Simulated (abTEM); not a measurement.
# MnI₂: tilting the beam through the 001 reflection

MnI₂ (space group P3̄m1, No. 164), with a = 4.184 Å and c = 7.696 Å. A beam of 100 keV electrons is tilted in steps through the Bragg condition of 001 (1.0 on the axis, a tilt of 2.40 mrad), in a multislice simulation (abTEM) with the atoms at rest. It is also turned 55 mrad off the zone axis [210], so that at the Bragg condition 68 % or more of the intensity stays in the row of reflections through the direct beam and 001.

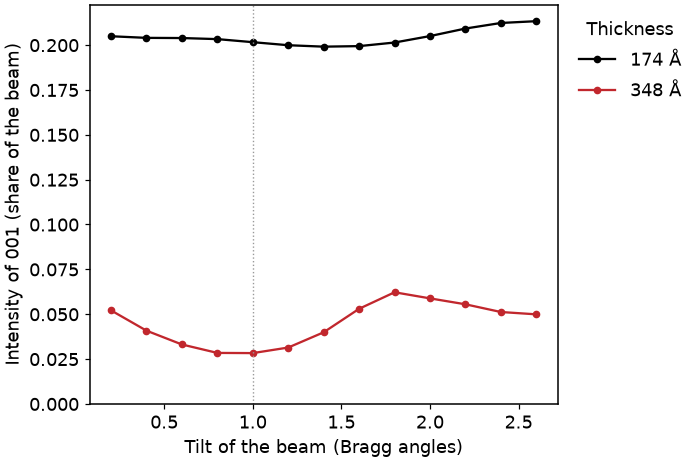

Behind 348 Å the highest value shown is 6.2 %, at 1.8 Bragg angles. With only the direct and one diffracted beam the curve would be the same on both sides of 1.0. Here it is 4.1 % at 0.4 and 5.3 % at 1.6, so other beams take part. The run says nothing on whether this crystal structure is the stable one.

The run (abTEM, rocking curves, MnI2) took 2.1 min on 1 thread of Intel Xeon at 2.80GHz (Skylake/Cascade Lake), shared host.
